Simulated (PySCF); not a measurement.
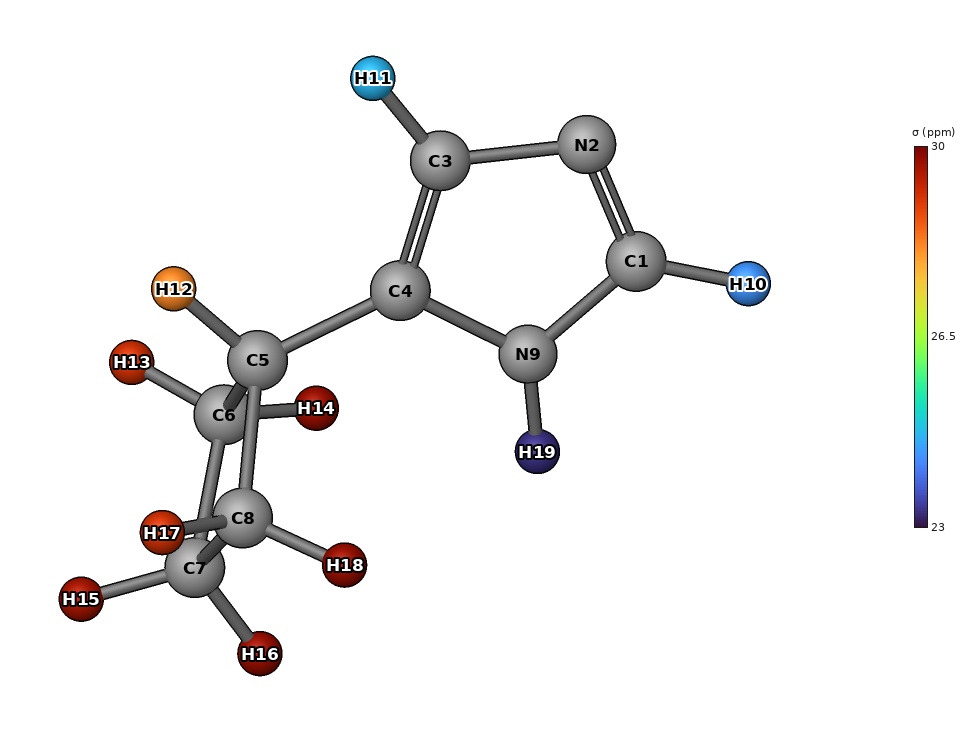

Atoms are coloured by their isotropic NMR shieldings (H only, the others grey). The geometry was computed by an optimisation with GFN2-xTB. No frequency run is at hand to confirm it as a minimum. Level of theory: GIAO PBE0/pcSseg-1 NMR shielding, non-relativistic, gas phase (PySCF 2.14.0).

Give the isotropic NMR shieldings of the H atoms atom by atom.

```
atom  σ (ppm)
 H10    24.36
 H11    24.71
 H12    28.16
 H13    29.07
 H14    29.68
 H15    29.55
 H16    29.70
 H17    29.07
 H18    29.68
 H19    23.31
```

The PBE0/pcSseg-1 NMR shielding run behind this (19 atoms in its input) took 26 s on one thread (processor not recorded).
